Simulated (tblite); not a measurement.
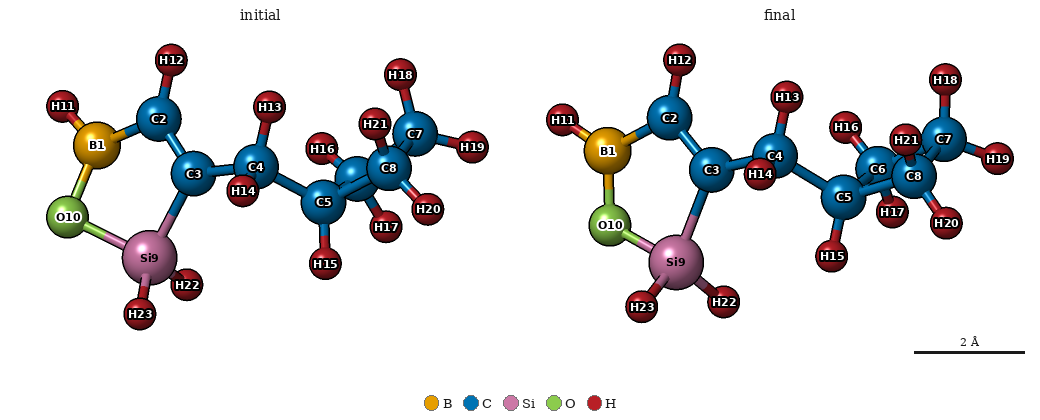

The structure of C₇H₁₃BOSi before (left) and after (right) a relaxation, at one scale.

Style: ball-and-stick. Shown at a tilt.

Computed with GFN2-xTB geometry optimisation, gas phase (tblite 0.8.0). 

### What changed between the two?

The largest move after the best rigid fit is that of O10, 0.59 Å. Largest moves by element: O 0.59 Å, H 0.55 Å, C 0.21 Å, B 0.20 Å, Si 0.15 Å. Some distances before and after: B1–O10 1.471 → 1.355 Å, Si9–O10 1.733 → 1.651 Å, C5–C6 1.485 → 1.540 Å, C3–Si9 1.844 → 1.898 Å. Among the angles between lasting bonds that change: B1–O10–Si9 98.1° → 115.2°, C4–C5–C6 121.0° → 114.2°, C4–C5–C8 107.8° → 114.5°. Among other motions, torsion angles change about Si9–O10 by about 35°, B1–O10 by about 30°, C3–Si9 by about 25°. The energy falls by 1.327 eV in 111 geometry steps.

Cost: the GFN2-xTB geometry optimisation behind this (23 atoms in its input) took 1.1 s of wall time on one thread of Arm Neoverse V1, with a peak memory of 0.18 GiB. The host was shared with other jobs.
